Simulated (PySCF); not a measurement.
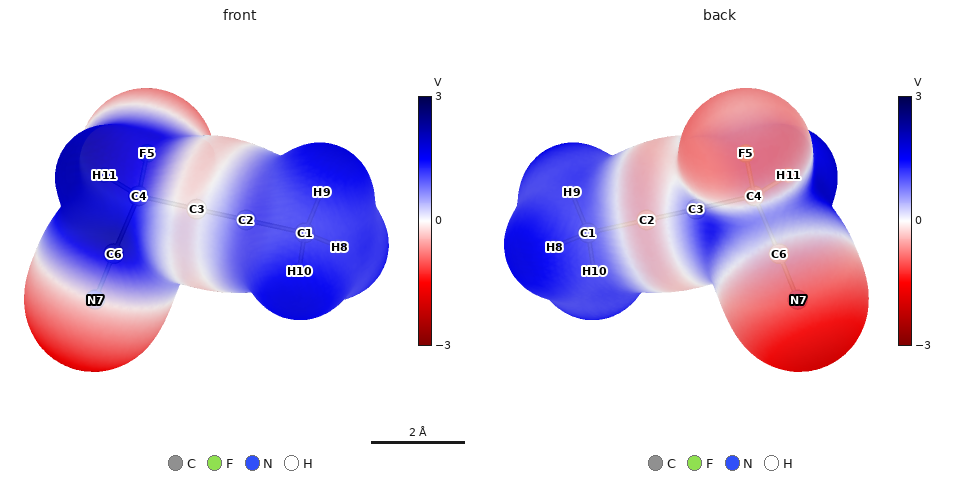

*C5H4FN. The electrostatic potential painted on the density surface at 0.004 e/bohr³, seen from the front and from behind; the colour scale runs from red (negative) to blue (positive).*

Geometry: GFN2-xTB.

Computed with PBE0/pcSseg-1, SCF density, gas phase, non-relativistic in PySCF.

The calculation's input:

```
{"job": {"kind": "nmr", "xc": "PBE0", "basis": "pcSseg-1"}, "charge": 0, "multiplicity": 1}
C      2.271106    -0.564979     0.110441
C      0.914948    -0.077360     0.109941
C     -0.207379     0.343726     0.140010
C     -1.581547     0.821209     0.097538
F     -1.927226     1.240568    -1.176420
C     -2.464606    -0.259164     0.521725
N     -3.133261    -1.118603     0.862899
H      2.389750    -1.319067    -0.666509
H      2.961648     0.255832    -0.079053
H      2.501875    -1.010683     1.077256
H     -1.719883     1.691192     0.761138
```

Launched as:

```sh
OMP_NUM_THREADS=1 python probes_run.py task.json out
```

> Describe the electrostatic potential map.

The most negative region (about −1.9 V) lies over N7, the most positive (about +2.1 V) over C4 and H11. N7 is a likely acceptor of a hydrogen bond.

Cost: the PBE0/pcSseg-1 NMR shielding run behind this (11 atoms in its input) took 16 s on one thread (processor not recorded).
